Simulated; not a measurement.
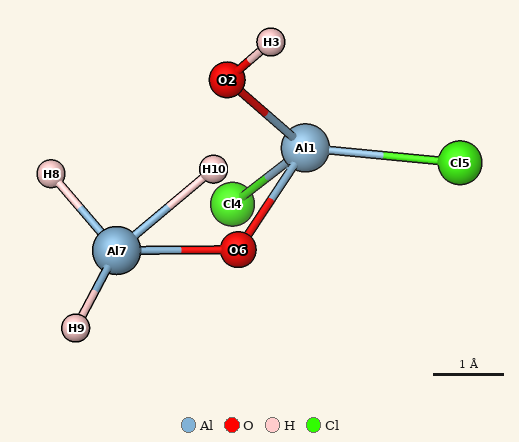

**Figure 1.** The structure as given in the input (ball-and-stick view, seen at a tilt; atoms are numbered from 1 in the order of the input). Sticks mark near contacts. Bond lengths as drawn: Al–Cl 2.23 Å, Al–H 1.56 to 1.82 Å, Al–O 1.78 to 2.13 Å and H–O 1.01 Å.

Geometry relaxation of Al$_{2}$H$_{4}$Cl$_{2}$O$_{2}$ (part 1 of 2)

System: Al$_{2}$H$_{4}$Cl$_{2}$O$_{2}$.
Method: RKS B3LYP-D4/def2-SVP.

The input holds or restrains some coordinates. It belongs to a series of runs on one base structure; here: pulled along the bonds that form and break, towards end A. Figures and captions count atoms from 1; the log counts them from 0 in places.

### Input file
```yaml
crystal:
  periodic: [false, false, false]
  atoms:
    - { symbol: Al, position_ang: [0.0, 0.0, 0.0] }
    - { symbol: O, position_ang: [0.0, 0.0, 2.13] }
    - { symbol: H, position_ang: [-0.9095, -0.2814, 2.4671] }
    - { symbol: Cl, position_ang: [1.9312, 0.0, -1.115] }
    - { symbol: Cl, position_ang: [-1.9312, 0.0, -1.115] }
    - { symbol: O, position_ang: [0.4436, 1.9234, 0.6559] }
    - { symbol: Al, position_ang: [1.71, 2.3323, 1.838] }
    - { symbol: H, position_ang: [2.6373, 1.2138, 2.406] }
    - { symbol: H, position_ang: [1.8926, 3.8092, 2.306] }
    - { symbol: H, position_ang: [0.2803, 1.2152, 1.7601] }
basis:
  gaussian: { orbitals: def2-SVP }
hamiltonian:
  xc: b3lyp
  dispersion: d4
relax:
  f_tol: 0.15
  max_steps: 25
  restrain:
    - { distance: [0, 5], at: 2.98, k: 30.0 }
    - { distance: [9, 1], at: 2.21, k: 30.0 }
    - { distance: [0, 1], at: 1.78, k: 30.0 }
    - { distance: [9, 5], at: 1.01, k: 30.0 }
output:
  orbitals: {}
```

Run on 4 threads of Intel Xeon (Granite Rapids), 32 GiB of memory available, shared host.

Run as:
```bash
dft run input.yaml --threads 4 --pin off --max-ram 5120MiB --backend cpu --events-out ev --progress --plain --runs-dir out
```

### Log
```
The last accepted step is kept in [file] (removed where the run ends without a failure and the disk answers)
Engine: dft, x86_64-unknown-linux-gnu
Functional definition: B3LYP
  parameter a0 = 0.2
  parameter ax = 0.72
  parameter ac = 0.81
  exchange = (1 - a0 - ax)*slater_x + ax*b88_x + a0*exact_x
  correlation = (1 - ac)*vwn_rpa_c + ac*lyp_c
1181 factors; integrals over basis functions are off by at most 3.8e-4 eV
mean field evaluation 1: about -42380.8937 eV, gradient 6.8e1 eV
mean field evaluation 2: about -42347.3406 eV, gradient 1.4e2 eV
mean field evaluation 4: about -42389.2941 eV, gradient 1.4e1 eV
mean field evaluation 8: about -42389.6556 eV, gradient 1.8e-1 eV
mean field evaluation 16: about -42389.6557 eV, gradient 2.4e-5 eV
mean field -42389.65570297 eV, -1557.7911143436 hartree, gradient 2.4e-5 eV, S^2 0.000000; 0 other end points of the search recorded, 0 dependent functions left out
the calculation of the forces begins
reference -42389.65600842 eV, -1557.7911255688 hartree; 40, 40 occupied and 80, 80 virtual orbitals, 1181 factors
relax step   1: F+E_penalty+E_count = -42390.11353738 eV  Δ(F+E_penalty+E_count) = +0.000e0 eV  max|allowed force component| = 3.130e0 eV/Å  E_restraint = 27.84597537 eV  max|allowed force component, restraints' pulls added| = 2.965e1 eV/Å  Δτ_max = 0.0000 Å  (26 SCF iters, accepted)
  distance Al 0 - O 5 = 2.0800 Å
  distance H 9 - O 1 = 1.3008 Å
  distance Al 0 - O 1 = 2.1300 Å
  distance H 9 - O 5 = 1.3219 Å
these checks for a lower state are left out or cut short: starts, cluster_reference, orbital_swaps, neighbouring_geometries, increment
1181 factors; integrals over basis functions are off by at most 6.0e-4 eV
mean field -42389.77281591 eV, -1557.7954181647 hartree, gradient 2.2e-5 eV, S^2 0.000000; 0 other end points of the search recorded, 0 dependent functions left out
[... from here on the field's lines of each further geometry are left out, up to the last ...]
relax step   2: F+E_penalty+E_count = -42390.22709740 eV  Δ(F+E_penalty+E_count) = -1.136e-1 eV  max|allowed force component| = 3.215e0 eV/Å  E_restraint = 11.35495953 eV  max|allowed force component, restraints' pulls added| = 2.000e1 eV/Å  Δτ_max = 0.1929 Å  (32 SCF iters, accepted)
relax step   3: F+E_penalty+E_count = -42390.43499814 eV  Δ(F+E_penalty+E_count) = -2.079e-1 eV  max|allowed force component| = 2.332e0 eV/Å  E_restraint = 2.78483207 eV  max|allowed force component, restraints' pulls added| = 7.647e0 eV/Å  Δτ_max = 0.1947 Å  (31 SCF iters, accepted)
relax step   4: F+E_penalty+E_count = -42391.02617500 eV  Δ(F+E_penalty+E_count) = -5.912e-1 eV  max|allowed force component| = 1.647e0 eV/Å  E_restraint = 0.10232700 eV  max|allowed force component, restraints' pulls added| = 1.935e0 eV/Å  Δτ_max = 0.1983 Å  (27 SCF iters, accepted)
relax step   5: F+E_penalty+E_count = -42391.51561038 eV  Δ(F+E_penalty+E_count) = -4.894e-1 eV  max|allowed force component| = 1.529e0 eV/Å  E_restraint = 0.02176507 eV  max|allowed force component, restraints' pulls added| = 1.239e0 eV/Å  Δτ_max = 0.2000 Å  (29 SCF iters, accepted)
relax step   6: F+E_penalty+E_count = -42391.74186123 eV  Δ(F+E_penalty+E_count) = -2.263e-1 eV  max|allowed force component| = 1.482e0 eV/Å  E_restraint = 0.01838460 eV  max|allowed force component, restraints' pulls added| = 1.514e0 eV/Å  Δτ_max = 0.1948 Å  (28 SCF iters, accepted)
relax step   7: F+E_penalty+E_count = -42391.80150055 eV  Δ(F+E_penalty+E_count) = -5.964e-2 eV  max|allowed force component| = 1.315e0 eV/Å  E_restraint = 0.01391308 eV  max|allowed force component, restraints' pulls added| = 1.284e0 eV/Å  Δτ_max = 0.1949 Å  (27 SCF iters, accepted)
relax step   8: F+E_penalty+E_count = -42391.86965625 eV  Δ(F+E_penalty+E_count) = -6.816e-2 eV  max|allowed force component| = 1.234e0 eV/Å  E_restraint = 0.01449059 eV  max|allowed force component, restraints' pulls added| = 1.001e0 eV/Å  Δτ_max = 0.1173 Å  (28 SCF iters, accepted)
relax step   9: F+E_penalty+E_count = -42391.93056279 eV  Δ(F+E_penalty+E_count) = -6.091e-2 eV  max|allowed force component| = 1.095e0 eV/Å  E_restraint = 0.02961678 eV  max|allowed force component, restraints' pulls added| = 9.880e-1 eV/Å  Δτ_max = 0.1930 Å  (28 SCF iters, accepted)
relax step  10: F+E_penalty+E_count = -42392.02584009 eV  Δ(F+E_penalty+E_count) = -9.528e-2 eV  max|allowed force component| = 1.091e0 eV/Å  E_restraint = 0.02420427 eV  max|allowed force component, restraints' pulls added| = 3.521e-1 eV/Å  Δτ_max = 0.2000 Å  (29 SCF iters, accepted)
relax step  11: F+E_penalty+E_count = -42392.08345858 eV  Δ(F+E_penalty+E_count) = -5.762e-2 eV  max|allowed force component| = 1.147e0 eV/Å  E_restraint = 0.02511488 eV  max|allowed force component, restraints' pulls added| = 1.424e-1 eV/Å  Δτ_max = 0.2000 Å  (28 SCF iters, accepted)
relax step  12: F+E_penalty+E_count = -42392.12812572 eV  Δ(F+E_penalty+E_count) = -4.467e-2 eV  max|allowed force component| = 1.185e0 eV/Å  E_restraint = 0.02833106 eV  max|allowed force component, restraints' pulls added| = 2.157e-1 eV/Å  Δτ_max = 0.1947 Å  (28 SCF iters, accepted)
relax step  13: F+E_penalty+E_count = -42392.16155903 eV  Δ(F+E_penalty+E_count) = -3.343e-2 eV  max|allowed force component| = 1.229e0 eV/Å  E_restraint = 0.02619453 eV  max|allowed force component, restraints' pulls added| = 2.410e-1 eV/Å  Δτ_max = 0.1954 Å  (28 SCF iters, accepted)
relax step  14: F+E_penalty+E_count = -42392.18347888 eV  Δ(F+E_penalty+E_count) = -2.192e-2 eV  max|allowed force component| = 1.470e0 eV/Å  E_restraint = 0.02573647 eV  max|allowed force component, restraints' pulls added| = 4.483e-1 eV/Å  Δτ_max = 0.1973 Å  (28 SCF iters, accepted)
relax step  15: F+E_penalty+E_count = -42392.21988991 eV  Δ(F+E_penalty+E_count) = -3.641e-2 eV  max|allowed force component| = 1.416e0 eV/Å  E_restraint = 0.02317390 eV  max|allowed force component, restraints' pulls added| = 6.182e-1 eV/Å  Δτ_max = 0.1942 Å  (29 SCF iters, accepted)
relax step  16: F+E_penalty+E_count = -42392.24031429 eV  Δ(F+E_penalty+E_count) = -2.042e-2 eV  max|allowed force component| = 1.476e0 eV/Å  E_restraint = 0.03254618 eV  max|allowed force component, restraints' pulls added| = 5.710e-1 eV/Å  Δτ_max = 0.1959 Å  (28 SCF iters, accepted)
relax step  17: F+E_penalty+E_count = -42392.24744811 eV  Δ(F+E_penalty+E_count) = -7.134e-3 eV  max|allowed force component| = 1.535e0 eV/Å  E_restraint = 0.03533360 eV  max|allowed force component, restraints' pulls added| = 5.310e-1 eV/Å  Δτ_max = 0.1170 Å  (28 SCF iters, accepted)
relax step  18: F+E_penalty+E_count = -42392.25711518 eV  Δ(F+E_penalty+E_count) = -9.667e-3 eV  max|allowed force component| = 1.496e0 eV/Å  E_restraint = 0.03571326 eV  max|allowed force component, restraints' pulls added| = 3.812e-1 eV/Å  Δτ_max = 0.0871 Å  (27 SCF iters, accepted)
the calculation of the forces begins
reference -42391.79981753 eV, -1557.8699091002 hartree; 40, 40 occupied and 80, 80 virtual orbitals, 1181 factors
relax step  19: F+E_penalty+E_count = -42392.26459591 eV  Δ(F+E_penalty+E_count) = -7.481e-3 eV  max|allowed force component| = 1.462e0 eV/Å  E_restraint = 0.03963649 eV  max|allowed force component, restraints' pulls added| = 7.326e-2 eV/Å  Δτ_max = 0.0443 Å  (26 SCF iters, accepted)
  distance Al 0 - O 5 = 2.9549 Å
  distance H 9 - O 1 = 2.2147 Å
  distance Al 0 - O 1 = 1.7432 Å
  distance H 9 - O 5 = 0.9847 Å
1181 factors; integrals over basis functions are off by at most 7.4e-4 eV
mean field evaluation 160: about -42391.7995 eV, gradient 7.0e-5 eV
```

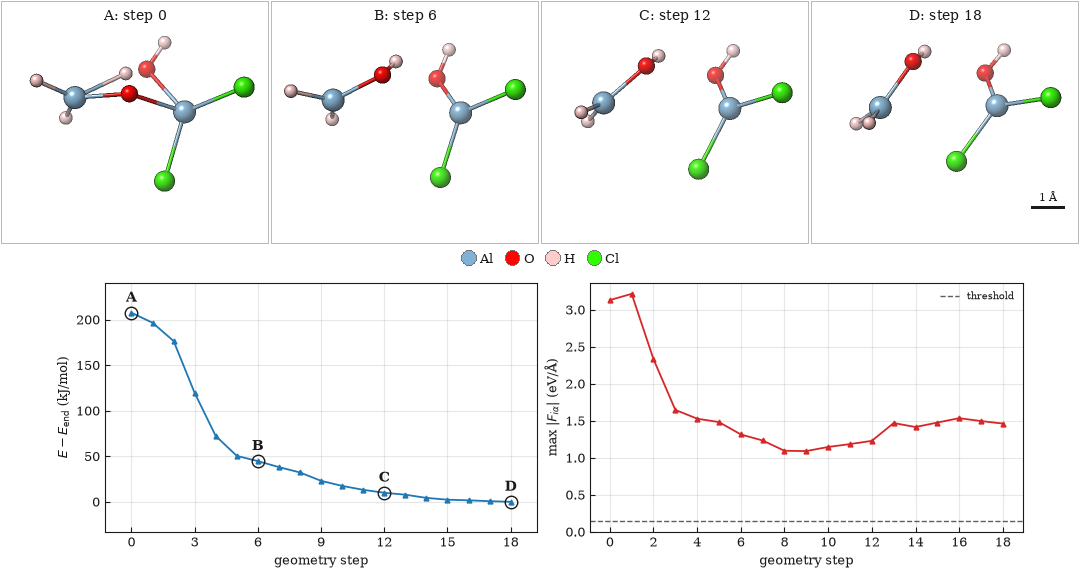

**Figure 2.** Frames of the restrained relaxation (ball-and-stick view, seen at a tilt) above the curves, on which the letters mark them (the first geometry is step 0 here and step 1 in the log).

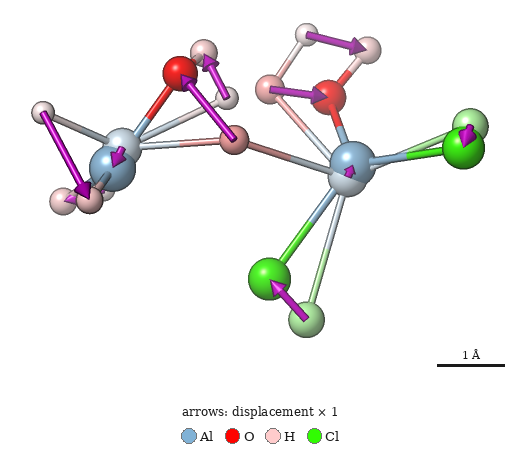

**Figure 3.** Start (faint) and end (solid) with the displacements as pink arrows, at true length (ball-and-stick view, seen at a tilt). The two geometries are laid on each other by the best rigid fit. H9 moves most after the best rigid fit: 1.63 Å. Largest moves by element: H 1.63 Å, O 1.40 Å, Cl 0.82 Å, Al 0.35 Å. Distances before and after: Al1–O6 2.080 → 2.955 Å, Al7–H10 1.816 → 2.388 Å, Al1–O2 2.130 → 1.743 Å, O6–H10 1.322 → 0.985 Å. New bonds form: O6–H10 (1.32 → 0.98 Å). Bonds break: Al1–O6 (2.08 → 2.95 Å). Among the angles that change: Al1–O2–H3 109.5° → 123.0°, O6–Al7–H9 120.0° → 114.4°, O2–Al1–Cl4 120.0° → 114.8°. Over 18 geometry steps the energy falls by 207.5 kJ/mol. Largest force component: 3.1 eV/Å at the start, 1.5 eV/Å at the end. (Atoms are counted from 1 in the order of the input.)

```
mean field -42391.79951342 eV, -1557.8698979244 hartree, gradient 1.1e-5 eV, S^2 0.000000; 1 other end points of the search recorded, 0 dependent functions left out
the calculation of the forces begins
reference -42391.79981753 eV, -1557.8699091002 hartree; 40, 40 occupied and 80, 80 virtual orbitals, 1181 factors
Total energy: -42392.26490002 eV, -1557.8870005667 hartree
Atom 0 at    -0.137550     0.002071     0.039891 Å, force    -0.073172     0.130354     1.462390 eV/Å
Atom 1 at    -0.462023    -0.624777     1.633847 Å, force     0.241952     0.331299    -1.024606 eV/Å
Atom 2 at    -1.310166    -1.004579     1.884477 Å, force    -0.066581    -0.039982    -0.006419 eV/Å
Atom 3 at     1.909605     0.419179    -0.355201 Å, force    -0.008519    -0.001646     0.007462 eV/Å
Atom 4 at    -1.540680     0.131140    -1.492150 Å, force    -0.011476     0.008969     0.000810 eV/Å
Atom 5 at     0.284697     2.171625     2.001006 Å, force    -0.378205    -1.097259    -0.141048 eV/Å
Atom 6 at     1.982052     2.425603     1.722896 Å, force     0.049239     0.007432    -0.026041 eV/Å
Atom 7 at     3.035396     1.674581     2.628427 Å, force     0.016626    -0.017729     0.020510 eV/Å
Atom 8 at     2.312220     3.646992     0.783299 Å, force    -0.014846     0.007806    -0.005756 eV/Å
Atom 9 at    -0.019251     1.370664     2.486608 Å, force     0.244982     0.670754    -0.287302 eV/Å
Dipole moment:    -0.399380    -0.520538     0.052604 e Å
```

### Trajectory as extended XYZ (Å, eV, eV/Å), 19 frames, from step=1 to step=19
```
10
Properties=species:S:1:pos:R:3:forces:R:3 step=1 energy=-42390.11354
Al    0.0000    0.0000    0.0000    0.7310   3.1301   0.5974
O     0.0000    0.0000    2.1300   -1.3189  -0.8749  -1.9200
H    -0.9095   -0.2814    2.4671    1.5072   0.8256  -0.3298
Cl    1.9312    0.0000   -1.1150   -1.2404  -0.8277   0.6703
Cl   -1.9312    0.0000   -1.1150    1.5237  -0.3589   1.1264
O     0.4436    1.9234    0.6559    0.0740  -2.1072   2.4741
Al    1.7100    2.3323    1.8380    0.9219   1.0056  -0.9916
H     2.6373    1.2138    2.4060    0.0872  -0.2295   0.0305
H     1.8926    3.8092    2.3060   -0.1455   0.2814   0.0043
H     0.2803    1.2152    1.7601   -2.1402  -0.8445  -1.6616
10
Properties=species:S:1:pos:R:3:forces:R:3 step=2 energy=-42390.22710
Al   -0.0283   -0.1547    0.0342    0.5327   2.3772   1.1458
O    -0.0349   -0.1672    2.0404   -0.7296  -0.1554  -2.4708
H    -0.9171   -0.2871    2.4724    0.8168   0.0298  -0.5338
Cl    1.9051   -0.0182   -1.1004   -1.4651  -0.7109   0.9377
Cl   -1.9119   -0.0100   -1.0984    1.3054  -0.4170   0.9431
O     0.4575    2.0776    0.7542   -0.8754  -3.2146   2.5207
Al    1.7594    2.3628    1.8500    1.6684   1.0943  -0.0450
H     2.6406    1.2084    2.4072    0.1525  -0.2546   0.0242
H     1.8937    3.8213    2.3106    0.1315   0.6292   0.2092
H     0.2902    1.3797    1.6630   -1.5372   0.6220  -2.7311
10
Properties=species:S:1:pos:R:3:forces:R:3 step=3 energy=-42390.43500
Al   -0.0566   -0.3011    0.0658    0.5142   1.9581   0.9399
O    -0.0623   -0.3187    1.9547   -0.6891   0.0059  -2.1087
H    -0.9137   -0.2943    2.4600    0.8434  -0.1991  -0.8065
Cl    1.8767   -0.0298   -1.0805   -1.5897  -0.7371   1.0970
Cl   -1.8929   -0.0176   -1.0846    1.1030  -0.5012   0.8094
O     0.4652    2.1869    0.8326   -0.9287  -1.6007   0.3709
Al    1.7990    2.3849    1.8606    2.3323   1.1768   0.4096
H     2.6441    1.2032    2.4077    0.1678  -0.2840   0.0379
H     1.9005    3.8347    2.3160    0.3543   0.8276   0.3543
H     0.2943    1.5642    1.6009   -2.1075  -0.6463  -1.1037
10
Properties=species:S:1:pos:R:3:forces:R:3 step=4 energy=-42391.02617
Al   -0.0848   -0.4108    0.0659    0.6533   1.5866   0.1124
O    -0.0760   -0.4645    1.8209   -0.7623   0.1832  -0.4893
H    -0.8805   -0.3230    2.3752    0.8043  -0.3570  -0.7550
Cl    1.7972   -0.1053   -1.0109   -1.0147  -0.6201   0.7212
Cl   -1.8593   -0.0667   -1.0538    0.4086  -0.4111   0.3570
O     0.4475    2.3285    0.8957    0.3125  -0.7314   0.3341
Al    1.8839    2.4451    1.8773    0.6106   0.6743  -0.2117
H     2.6614    1.1924    2.4103    0.0987  -0.0651  -0.0448
H     1.9715    3.9071    2.3519    0.5362   0.5556   0.2797
H     0.1935    1.7095    1.6007   -1.6471  -0.8150  -0.3036
```

Time and hardware: the B3LYP-D4/def2-SVP relaxation behind this (10 atoms in its input) took 22 s of wall time on 4 threads of Intel Xeon 6975P-C (Granite Rapids). The machine was shared, and the program was a development build.
